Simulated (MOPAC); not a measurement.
**Frequency calculation, with input and output: C₂H₇P (part 1 of 3)**

C₂H₇P (dimethylphosphine), computed with PM3, closed shell (MOPAC 23.2.5).

The geometry was optimised with PM3.

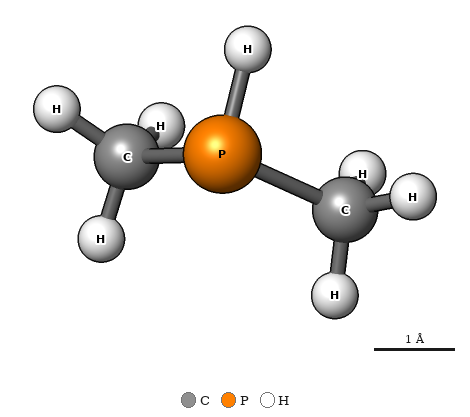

**Figure 1.** The structure (ball-and-stick view, seen at a tilt).

## Results in brief

| quantity | value |
| --- | --- |
| outcome | converged |
| heat of formation | −19.59 kcal/mol |
| basis functions | 19 |
| zero-point energy | 0.081155 hartree |
| wavenumbers, lowest and highest | 87 and 3237 cm⁻¹ |
| hardware | 1 thread of Arm Neoverse V2, 24 GiB of memory available, shared host |
| peak memory | 0.085 GiB |

MOPAC's energies along a path are heats of formation.

## The input (mol.mop)
```
PM3 THERMO(298,398,100) FORCE AUX(PRECISION=9) THREADS=1
C2H7P charge 0

C     -0.952309 +1     0.570474 +1    -0.938862 +1
P      0.646592 +1     0.853800 +1    -0.014342 +1
C      0.667028 +1    -0.622964 +1     1.130255 +1
H     -1.072645 +1    -0.459647 +1    -1.273712 +1
H     -0.983034 +1     1.228131 +1    -1.808048 +1
H     -1.787978 +1     0.821487 +1    -0.284392 +1
H      1.524041 +1     0.427985 +1    -0.946731 +1
H     -0.064418 +1    -0.464856 +1     1.923763 +1
H      1.655635 +1    -0.709551 +1     1.582089 +1
H      0.429908 +1    -1.557776 +1     0.622732 +1
```

Launched with:
```bash
mopac mol.mop
```

## The program's output
```
MOPAC v23.2.5
PM3 CALCULATION RESULTS

 *  PM3        - The PM3 Hamiltonian to be used
 *  FORCE      - FORCE CALCULATION SPECIFIED
 *  THREADS=1  - MULTI-THREADING NOT USED
 *  AUX        - OUTPUT AUXILIARY INFORMATION
 *  THERMO     - THERMODYNAMIC QUANTITIES TO BE CALCULATED
PM3 THERMO(298,398,100) FORCE AUX(PRECISION=9) THREADS=1
 C2H7P charge 0

   ATOM   CHEMICAL          X               Y               Z
  NUMBER   SYMBOL      (ANGSTROMS)     (ANGSTROMS)     (ANGSTROMS)

     1       C         -0.95230900  *   0.57047400  *  -0.93886200  *
     2       P          0.64659200  *   0.85380000  *  -0.01434200  *
     3       C          0.66702800  *  -0.62296400  *   1.13025500  *
     4       H         -1.07264500  *  -0.45964700  *  -1.27371200  *
     5       H         -0.98303400  *   1.22813100  *  -1.80804800  *
     6       H         -1.78797800  *   0.82148700  *  -0.28439200  *
     7       H          1.52404100  *   0.42798500  *  -0.94673100  *
     8       H         -0.06441800  *  -0.46485600  *   1.92376300  *
     9       H          1.65563500  *  -0.70955100  *   1.58208900  *
    10       H          0.42990800  *  -1.55777600  *   0.62273200  *

          CARTESIAN COORDINATES

    NO.       ATOM           X           Y           Z

     1         C         -0.9523      0.5705     -0.9389
     2         P          0.6466      0.8538     -0.0143
     3         C          0.6670     -0.6230      1.1303
     4         H         -1.0726     -0.4596     -1.2737
     5         H         -0.9830      1.2281     -1.8080
     6         H         -1.7880      0.8215     -0.2844
     7         H          1.5240      0.4280     -0.9467
     8         H         -0.0644     -0.4649      1.9238
     9         H          1.6556     -0.7096      1.5821
    10         H          0.4299     -1.5578      0.6227

           Empirical Formula: C2 H7 P  =    10 atoms

      MOLECULAR POINT GROUP   :   Cs

      RHF CALCULATION, NO. OF DOUBLY OCCUPIED LEVELS = 10

          HEAT OF FORMATION =     -19.586678 KCALS/MOLE

          CARTESIAN COORDINATE DERIVATIVES

   NUMBER  ATOM         X            Y            Z

     1       C      0.012182     0.002693    -0.011769
     2       P      0.017670    -0.003357    -0.004034
     3       C     -0.011094     0.006150     0.030029
     4       H      0.011247    -0.004289    -0.013040
     5       H     -0.008713     0.004220     0.015495
     6       H     -0.022359    -0.001555    -0.007408
     7       H     -0.008274     0.000617     0.001586
     8       H     -0.022881    -0.003781    -0.000215
     9       H      0.011704     0.007779     0.006145
    10       H      0.020518    -0.008477    -0.016789

 DIPOLE           X         Y         Z       TOTAL
 POINT-CHG.     0.723    -0.878    -0.989     1.507
 HYBRID        -1.233     1.499     1.773     2.629
 SUM           -0.511     0.621     0.784     1.123

          GRADIENT NORM =   0.06724

          MOLECULAR WEIGHT =   62.05

          ROTATIONAL CONSTANTS IN CM(-1)

          A =    0.53990067   B =    0.22683620   C =    0.17558252

           PRINCIPAL MOMENTS OF INERTIA IN UNITS OF 10**(-40)*GRAM-CM**2

          A =       51.8480   B =      123.4051   C =      159.4279

          ORIENTATION OF MOLECULE IN FORCE CALCULATION

    NO.       ATOM         X         Y         Z

     1          C      -1.4923   -0.4572   -0.0197
     2          P       0.3762   -0.4572   -0.0197
     3          C       0.7361    1.3763   -0.0197
     4          H      -1.9172    0.2454    0.6968
     5          H      -1.8489   -1.4599    0.2179
     6          H      -1.8455   -0.1908   -1.0167
     7          H       0.6012   -0.7307    1.2823
     8          H       0.5268    1.7772   -1.0123
     9          H       1.7925    1.5318    0.2014
    10          H       0.1404    1.9267    0.7081

    FIRST DERIVATIVES WILL BE USED IN THE CALCULATION OF SECOND DERIVATIVES

          ESTIMATED TIME TO COMPLETE CALCULATION =        0.47 SECONDS

    FOR POINT-GROUP Cs   THERE ARE   2 UNIQUE SYMMETRY FUNCTIONS.

 STEP:   1 TIME =     0.00 SECS, INTEGRAL =      0.00 TIME LEFT: 172799.99
 STEP:   2 TIME =     0.00 SECS, INTEGRAL =      0.00 TIME LEFT: 172799.99
 STEP:   3 TIME =     0.00 SECS, INTEGRAL =      0.00 TIME LEFT: 172799.99
 STEP:   4 TIME =     0.00 SECS, INTEGRAL =      0.00 TIME LEFT: 172799.99
 STEP:   5 TIME =     0.00 SECS, INTEGRAL =      0.00 TIME LEFT: 172799.99
 STEP:   6 TIME =     0.00 SECS, INTEGRAL =      0.00 TIME LEFT: 172799.99
 STEP:   7                       INTEGRAL =      0.00 TIME LEFT: 172799.99
 STEP:   8                       INTEGRAL =      0.00 TIME LEFT: 172799.99
 STEP:   9                       INTEGRAL =      0.00 TIME LEFT: 172799.99
 STEP:  10 TIME =     0.00 SECS, INTEGRAL =      0.00 TIME LEFT: 172799.99
 STEP:  11 TIME =     0.00 SECS, INTEGRAL =      0.00 TIME LEFT: 172799.99
 STEP:  12 TIME =     0.00 SECS, INTEGRAL =      0.00 TIME LEFT: 172799.99
 STEP:  13 TIME =     0.00 SECS, INTEGRAL =      0.00 TIME LEFT: 172799.99
 STEP:  14 TIME =     0.00 SECS, INTEGRAL =      0.00 TIME LEFT: 172799.99
 STEP:  15 TIME =     0.00 SECS, INTEGRAL =      0.00 TIME LEFT: 172799.99
 STEP:  16 TIME =     0.00 SECS, INTEGRAL =      0.00 TIME LEFT: 172799.99
 STEP:  17 TIME =     0.00 SECS, INTEGRAL =      0.00 TIME LEFT: 172799.99
 STEP:  18 TIME =     0.00 SECS, INTEGRAL =      0.00 TIME LEFT: 172799.99
 STEP:  19 TIME =     0.00 SECS, INTEGRAL =      0.00 TIME LEFT: 172799.99
 STEP:  20 TIME =     0.00 SECS, INTEGRAL =      0.00 TIME LEFT: 172799.99
 STEP:  21 TIME =     0.00 SECS, INTEGRAL =      0.00 TIME LEFT: 172799.99
 STEP:  22                       INTEGRAL =      0.00 TIME LEFT: 172799.99
 STEP:  23                       INTEGRAL =      0.00 TIME LEFT: 172799.99
 STEP:  24                       INTEGRAL =      0.00 TIME LEFT: 172799.99
 STEP:  25                       INTEGRAL =      0.00 TIME LEFT: 172799.99
 STEP:  26                       INTEGRAL =      0.00 TIME LEFT: 172799.99
 STEP:  27                       INTEGRAL =      0.00 TIME LEFT: 172799.99
 STEP:  28                       INTEGRAL =      0.00 TIME LEFT: 172799.99
 STEP:  29                       INTEGRAL =      0.00 TIME LEFT: 172799.99
 STEP:  30                       INTEGRAL =      0.00 TIME LEFT: 172799.99

(To convert to Hartree/Bohr^2, multiply by (10^(-21) x N x a0^2)/(4.184 x 627.51) =  0.0642)

           FORCE MATRIX IN MILLIDYNES/ANGSTROM

                  C  1       P  2       C  3       H  4       H  5       H  6
 ------------------------------------------------------------------------------
     C    1  12.396704
     P    2   1.913271   5.092541
     C    3   0.357015   1.913676  12.396704
     H    4   4.972670   0.400414   0.026987   5.669999
     H    5   4.975633   0.351311   0.061680   0.571191   5.686869
     H    6   4.971487   0.354350   0.012708   0.577271   0.577910   5.684858
     H    7   0.355671   1.495654   0.355752   0.017787   0.009708   0.061205
     H    8   0.013037   0.354719   4.971281   0.002466   0.001474   0.002410
     H    9   0.061941   0.351337   4.975513   0.007664   0.012122   0.001382
     H   10   0.026906   0.400312   4.972261   0.013648   0.007529   0.002530

                  H  7       H  8       H  9       H 10
 ------------------------------------------------------
     H    7   1.630418
     H    8   0.060938   5.684858
     H    9   0.009476   0.577910   5.686869
     H   10   0.017861   0.577271   0.571191   5.669999

          HEAT OF FORMATION =     -19.586678 KCALS/MOLE

          ZERO POINT ENERGY      50.925 KCAL/MOL

           NORMAL COORDINATE ANALYSIS (Total motion = 1 Angstrom)

   Root No.       1         2         3         4         5         6         7         8

                 1 A'      1 A"      2 A'      3 A'      2 A"      4 A'      3 A"      4 A"

                  86.7      96.7     238.5     636.3     663.6     702.2     756.7     802.5

           1   -0.0017   -0.0003   -0.0254    0.0998    0.1160    0.0242   -0.0138    0.0049
           2   -0.0031    0.0005   -0.0725    0.0124   -0.0091    0.0038   -0.0012    0.0316
           3    0.0158    0.0125   -0.0002    0.0040    0.0067   -0.0080    0.0165    0.0052
           4   -0.0015   -0.0003   -0.0273   -0.0375   -0.0648   -0.0018    0.0014   -0.0094
           5    0.0018   -0.0003    0.0332    0.0456   -0.0533    0.0022    0.0011   -0.0077
           6   -0.0161   -0.0000    0.0001    0.0026   -0.0000   -0.0059   -0.0000    0.0001
           7    0.0033    0.0005    0.0761   -0.0314    0.0135   -0.0084   -0.0039    0.0320
           8    0.0011   -0.0004    0.0110   -0.0956    0.1156   -0.0230   -0.0133   -0.0013
           9    0.0158   -0.0125   -0.0001    0.0041   -0.0067   -0.0080   -0.0165   -0.0054
          10    0.0117    0.0021   -0.0855    0.0064    0.1101    0.0992   -0.1103   -0.1673
          11    0.1037   -0.1136   -0.1191   -0.0113    0.0161   -0.0063    0.0058   -0.0601
          12   -0.0806    0.1259    0.0083   -0.0265   -0.0171    0.0501   -0.0514   -0.0121
          13   -0.0004    0.0077    0.0646    0.1312    0.0226    0.0693   -0.0660    0.2059
          14    0.0331   -0.0389   -0.1085   -0.0075    0.0149   -0.0017    0.0034   -0.0480
          15    0.1700   -0.1413   -0.0107   -0.0178   -0.0187    0.0452   -0.0509   -0.0031
          16   -0.0172   -0.0116   -0.0501    0.1309    0.1684   -0.1125    0.1462   -0.0170
          17   -0.1509    0.1557   -0.0961   -0.0132    0.0183   -0.0030    0.0089   -0.0605
          18   -0.0180    0.0579    0.0027   -0.0187   -0.0108    0.0419   -0.0417   -0.0112
          19    0.0169    0.0067   -0.0250    0.0892    0.0406   -0.1891    0.1854   -0.0127
          20   -0.0206    0.0055    0.0304   -0.1085    0.0334    0.2299    0.1525   -0.0103
          21   -0.0233   -0.0000    0.0003   -0.0511   -0.0000    0.0993   -0.0000    0.0001
          22    0.1514    0.1506    0.1040   -0.0122    0.0503    0.0245    0.0368   -0.0625
          23   -0.0122   -0.0414    0.0307   -0.1310    0.1617    0.1099    0.1418   -0.0052
          24   -0.0180   -0.0579    0.0028   -0.0186    0.0108    0.0419    0.0418    0.0110
          25   -0.0324   -0.0367    0.0941   -0.0178    0.0190   -0.0117   -0.0094   -0.0075
          26    0.0068    0.0151   -0.0843   -0.1303    0.0193   -0.0682   -0.0654    0.2113
          27    0.1700    0.1413   -0.0106   -0.0178    0.0187    0.0452    0.0509    0.0031
          28   -0.1039   -0.1111    0.1333    0.0099    0.0370   -0.0130   -0.0155   -0.0913
          29    0.0085    0.0239    0.0609   -0.0084    0.1049   -0.0985   -0.1093   -0.1524
          30   -0.0806   -0.1259    0.0083   -0.0264    0.0172    0.0502    0.0514    0.0118

   Root No.       9        10        11        12        13        14        15        16

                 5 A'      6 A'      5 A"      7 A'      6 A"      7 A"      8 A'      8 A"

                 880.8     921.2     943.0    1294.8    1300.3    1395.3    1395.5    1399.8

           1    0.0078    0.0034   -0.0035    0.0326   -0.0330    0.0001    0.0006    0.0013
           2   -0.0384   -0.0010    0.0059    0.0007   -0.0016    0.0007    0.0007   -0.0220
           3   -0.0010    0.0326   -0.0303    0.0008   -0.0007   -0.0224   -0.0223   -0.0007
           4   -0.0124    0.0030   -0.0086    0.0010   -0.0015   -0.0001   -0.0001   -0.0002
           5    0.0151   -0.0037   -0.0071   -0.0012   -0.0012   -0.0001    0.0001   -0.0002
           6    0.0004   -0.0208    0.0000    0.0005    0.0000   -0.0000   -0.0002    0.0000
           7    0.0362    0.0004    0.0051   -0.0070   -0.0079    0.0007   -0.0008   -0.0215
           8   -0.0151   -0.0036   -0.0045   -0.0319   -0.0321   -0.0000   -0.0005    0.0056
           9   -0.0012    0.0326    0.0303    0.0009    0.0006    0.0224   -0.0223    0.0006
          10    0.1568   -0.1116    0.0772   -0.1417    0.1425   -0.0489   -0.0506   -0.0565
          11    0.0518   -0.0014   -0.0037   -0.0427    0.0467   -0.1306   -0.1324    0.0877
          12    0.0045   -0.0387    0.0286   -0.0444    0.0399    0.0907    0.0908   -0.1277
          13   -0.1984   -0.0402    0.0536   -0.1449    0.1468   -0.0264   -0.0300    0.0687
          14    0.0391   -0.0010   -0.0027    0.0489   -0.0509    0.0596    0.0606   -0.0163
          15   -0.0043   -0.0363    0.0250   -0.0176    0.0159    0.1996    0.1989    0.0695
          16    0.0525    0.1628   -0.1436   -0.1455    0.1443    0.0747    0.0732   -0.0291
          17    0.0517    0.0030   -0.0067   -0.0183    0.0221    0.0631    0.0608    0.1984
          18    0.0054   -0.0267    0.0184    0.0480   -0.0466   -0.0183   -0.0183    0.0654
          19   -0.0122   -0.1459    0.2731    0.0018   -0.0021    0.0028    0.0006    0.0006
          20    0.0150    0.1772    0.2247   -0.0022   -0.0016    0.0023   -0.0007    0.0005
          21    0.0022    0.0647    0.0000   -0.0071    0.0001   -0.0000   -0.0042    0.0000
          22   -0.0609   -0.0341   -0.0342    0.0460    0.0496    0.0763   -0.0737    0.1911
          23   -0.0416   -0.1592   -0.1396    0.1393    0.1373    0.0612   -0.0602   -0.0675
          24    0.0052   -0.0267   -0.0184    0.0481    0.0465    0.0183   -0.0184   -0.0661
          25   -0.0002    0.0088    0.0077   -0.0201   -0.0217    0.0534   -0.0536   -0.0028
          26    0.2022    0.0391    0.0531    0.1516    0.1538   -0.0373    0.0411    0.0713
          27   -0.0046   -0.0364   -0.0250   -0.0175   -0.0159   -0.1996    0.1990   -0.0703
          28   -0.0810    0.0230    0.0113    0.0692    0.0732   -0.1376    0.1398    0.0758
          29   -0.1438    0.1092    0.0765    0.1308    0.1309   -0.0228    0.0242   -0.0730
          30    0.0044   -0.0387   -0.0287   -0.0443   -0.0401   -0.0906    0.0908    0.1288

   Root No.      17        18        19        20        21        22        23        24

                 9 A'     10 A'     11 A'      9 A"     12 A'     10 A"     13 A'     11 A"

                1400.0    1629.6    3149.0    3150.6    3152.8    3152.9    3236.5    3237.5
```

The MOPAC run behind this (10 atoms in its input) took 0.1 s of wall time on one thread of Arm Neoverse V2. The machine was shared with other jobs.
